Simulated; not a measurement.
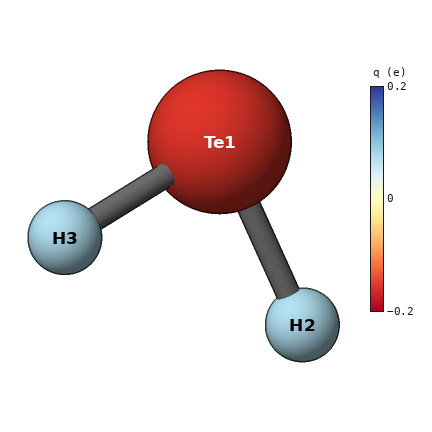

Atoms are coloured by their Mulliken charges. The geometry was computed by an optimisation with PBE0-D4/def2-TZVP. No frequency run is at hand to confirm it as a minimum. Properties computed with RKS PBE0-D4/def2-TZVP, core potentials on Te.

List the Mulliken charges.

```json
{"atom": "Te1", "value (e)": "−0.16"}
{"atom": "H2", "value (e)": "0.08"}
{"atom": "H3", "value (e)": "0.08"}
```

Mulliken values depend strongly on the basis set and can even reverse the polarity of a bond.

Timing: the PBE0-D4/def2-TZVP relaxation behind this (3 atoms in its input) took 1.6 s of wall time on 2 threads of Arm Neoverse V1. The host was shared with other jobs. The program was a development build.
